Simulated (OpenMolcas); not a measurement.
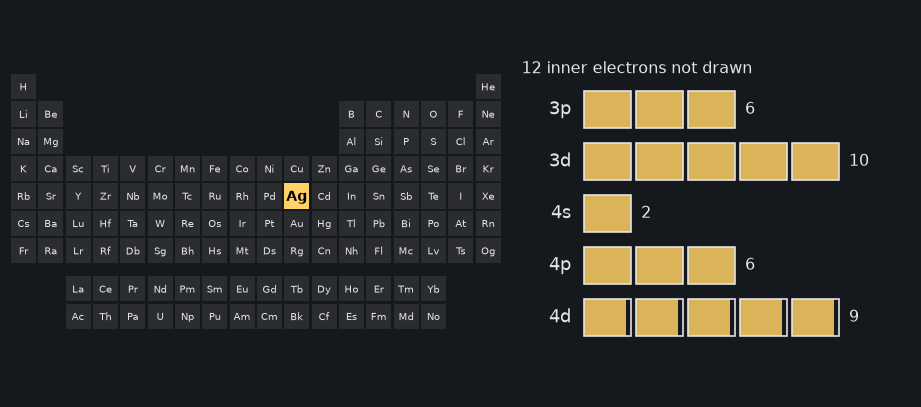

Fig. 1: Left, the place of silver in the periodic table; right, the outer shells of the leading configuration of the lowest level: a box for each of the 2l + 1 orbitals, shaded by the share of the shell that is filled, with the electron count at the right.

## Multiconfigurational calculation, with input and output: Ag²⁺ complex

- system: Ag²⁺ with 6 ligands (Cl; octahedron, 2.56 Å), neutralised by 6 outer point charges of +0.67 e, whose field is part of the energies.
- method: state-averaged SS-CASPT2, IPEA shift 0.25, real shift 0.3 hartree, closed shells 4s 4p of the metal and the valence shells of the ligands correlated, active space 9 electrons in the shell 4d, basis ANO-RCC-VDZP on the metal and ANO-RCC-VDZP on the ligands, DKH2 scalar Hamiltonian, spin-orbit coupling by RASSI with atomic mean-field integrals (OpenMolcas)

### Input
```
&GATEWAY
Coord
7

Ag 0.0 0.0 0.0
Cl 2.560000 0.000000 0.000000
Cl 0.000000 2.560000 0.000000
Cl -2.560000 0.000000 0.000000
Cl 0.000000 -2.560000 0.000000
Cl 0.000000 0.000000 2.560000
Cl 0.000000 0.000000 -2.560000
Basis=Ag.ANO-RCC-VDZP,Cl.ANO-RCC-VDZP
Group=XYZ
NoMove
AngMom=0.0 0.0 0.0
AMFI
RICD
XField
3 Angstrom 0
5.160000 0.000000 0.000000 0.666667
0.000000 5.160000 0.000000 0.666667
0.000000 0.000000 5.160000 0.666667
&SEWARD
&RASSCF
FileOrb=start.orb
Symmetry=1
Spin=2
nActEl=9 0 0
Inactive=36 36
Ras2=5 0
CIRoot=5 5 1
SDav=5
CIMx=300
Iter=150 100
PrWF=0.3
OrbListing=Nothing
MaxOrb=0
LevShft=1.0
>>> COPY $Project.JobIph JOB001
&RASSI
NrOfJobIphs=1 5
1 2 3 4 5
IphNames
JOB001
EJob
SpinOrbit
DIPRint=1.0
SOCoupling=1000.0
Subsets=2
Property=9
'ANGMOM' 1 'ANGMOM' 2 'ANGMOM' 3 'MLTPL  1' 1 'MLTPL  1' 2 'MLTPL  1' 3
'AMFI' 1 'AMFI' 2 'AMFI' 3
SOProperty=3
'ANGMOM' 1 'ANGMOM' 2 'ANGMOM' 3
>>> COPY JOB001 $Project.JobIph
&CASPT2
Multistate=5 1 2 3 4 5
NoMult
Frozen=23 21
IPEA=0.25
Shift=0.3
MaxIter=60
WThr=0.0 0.3 0.05
PrWF=0.5
NoMix
```

The file start.orb holds starting orbitals from an earlier step. A driver script formed the levels outside the program, from RASSI's spin-orbit matrix and the CASPT2 energies (for multi-state variants, the effective Hamiltonian), averaged over the components of each term or state. The log and the time are those of the CASPT2 step.

Run as:
```bash
OMP_NUM_THREADS=1 MOLCAS_MEM=2457 MOLCAS_PROJECT=a pymolcas a.inp > a.log  # once for each step of the input, in one work folder
```

### The program's output (extracts)
```
--- CASPT2 ---
Orbital specifications:
      -----------------------

      Symmetry species                           1   2
                                                ag  au
      Frozen orbitals                           23  21
      Inactive orbitals                         13  15
      Active orbitals                            5   0
      Secondary orbitals                        34  40
      Deleted orbitals                           0   0
      Number of basis functions                 75  76
Type of calculation                        SS-CASPT2
      Fock operator                              state-specific
      IPEA shift                                 0.25
      Real shift                                 0.30
      Imaginary shift                            0.00
      The input orbitals will be transformed to quasi-canonical
Reference energy:       -8078.8445680092
      E2 (Non-variational):      -1.2181353426
      Shift correction:          -0.1174667822
      E2 (Variational):          -1.3356021248
      Total energy:           -8080.1801701340
      Residual norm:              0.0000002034
      Reference weight:           0.71862
      Contributions to the CASPT2 correlation energy
      Active & Virtual Only:         -0.1626099949
      One Inactive Excited:          -0.2062880163
      Two Inactive Excited:          -0.8492373313
Reference energy:       -8078.8445680091
      E2 (Non-variational):      -1.2181377949
      Shift correction:          -0.1174682009
      E2 (Variational):          -1.3356059957
      Total energy:           -8080.1801740048
      Residual norm:              0.0000002125
      Reference weight:           0.71862
      Contributions to the CASPT2 correlation energy
      Active & Virtual Only:         -0.1626125901
      One Inactive Excited:          -0.2062878113
      Two Inactive Excited:          -0.8492373935
::    CASPT2 Root  1     Total energy:  -8080.18017013
::    CASPT2 Root  2     Total energy:  -8080.18017400
::    CASPT2 Root  3     Total energy:  -8080.12640867
::    CASPT2 Root  4     Total energy:  -8080.12640867
::    CASPT2 Root  5     Total energy:  -8080.12640867
```

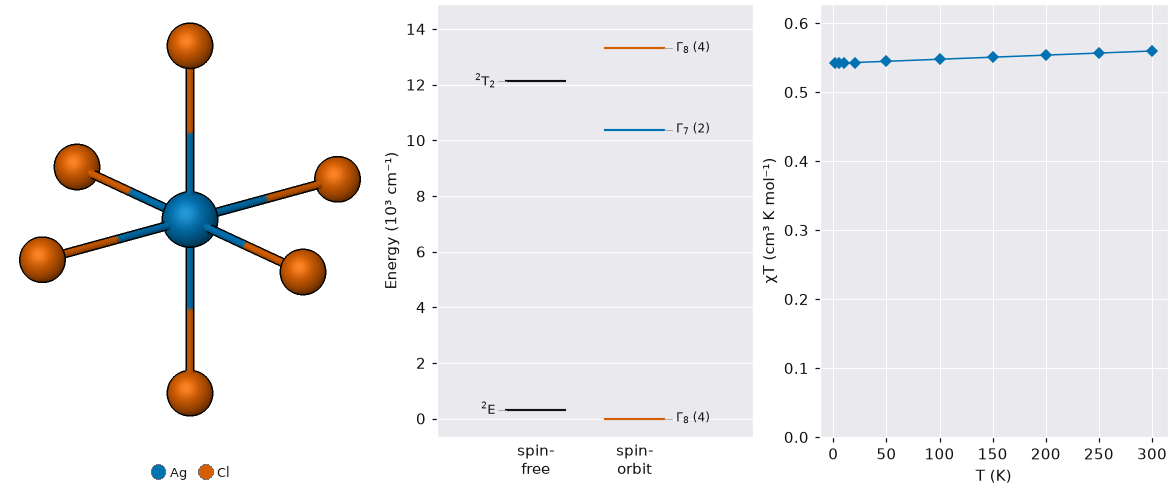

Fig. 2: Ag²⁺ (4d⁹) with 6 ligands, Cl⁻, at 2.56 Å (arrangement: octahedron, Oh), neutralised by outer point charges of +0.67 e, and its levels and susceptibility. Labels give the representation in O, Td, D4 or D3 as the site allows (double group for half-integer spin) where it could be assigned and, in brackets, the degeneracy; spin-free states, where drawn, share the zero of the spin-orbit levels. Powder susceptibility by Van Vleck's formula. The ground level is Γ₈, 4-fold degenerate, 100 % from states of spin multiplicity 2. The next level lies at 10,400 cm⁻¹ (Γ₇). The lowest spin-free state is ²E; of the same spin there follows at 11,800 cm⁻¹ (²T₂) above it. A ligand-field fit to the spin-free states gives |10Dq| = 11,800 cm⁻¹. χT is 0.542 cm³ K mol⁻¹ at 2 K and 0.560 at 300 K, an effective moment of 2.12 μB.

### Summary

- outcome: converged
- energy of the lowest spin-free term: −8080.18017 hartree
- energy of the lowest spin-orbit level: −8080.18162 hartree
- CASPT2 correlation energy: −1.3356 hartree
- largest spread among components of a term: 0.8 cm⁻¹
- lowest reference weight: 0.719
- hardware: 1 thread of Intel Xeon (Granite Rapids), 16 GiB of memory available, shared host
- wall time: 9.8 s
- peak memory: 0.38 GiB

### Notes

Limits: orbital doublet at a regular site, Jahn-Teller distortion not allowed for; distances are set from ionic radii, not optimised.
